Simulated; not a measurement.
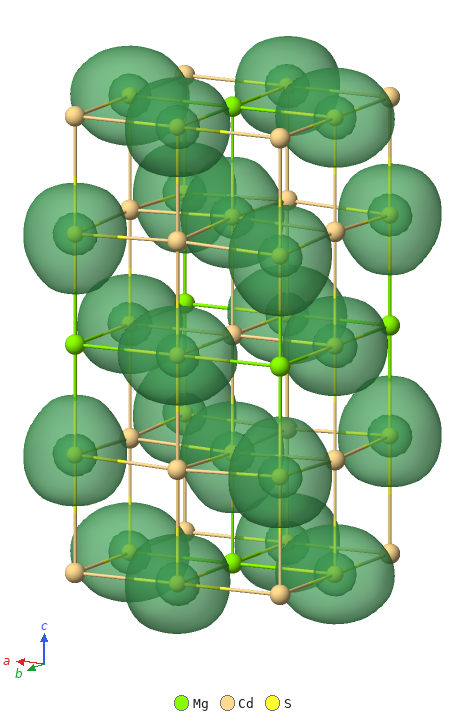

The picture shows: MgCd$_{3}$S$_{4}$. Isosurface of the electron localisation function at 0.65 (green), seen at an oblique angle. Core shells and regions of very low density are left out. Sticks mark near contacts.

Space group I4/mmm; a structure generated by program, which may or may not match a known phase.

These are results of DFT PBE, scalar-relativistic, plane waves, PAW, not measurements.

In a PAW calculation such maps are meaningful between the atoms, not at the nuclei.

**Where are the electrons localised?**

The ELF exceeds this value in eight regions wrapped around S (the valence shell of each), counted in one cell of 16 atoms. Any copies at cell faces, edges or corners count once.

Values along some short contacts:
Mg–S (2.63 Å): the ELF peaks at about 0.90 in the valence shell of S, 0.9 Å from its nucleus, and falls to about 0.05 next to Mg (a largely ionic contact). Cd–S (2.72 Å): the ELF peaks at about 0.85 in the valence shell of S, 0.8 Å from its nucleus, and drops to about 0.15 between the two atoms.

Timing: the PBE cell relaxation behind this (8 atoms in its input) needed 4.1 min (wall time) on one thread of AMD EPYC (Zen 3), with a peak memory of 0.9 GiB. The host was shared, so the time is rough. The program was a development build.
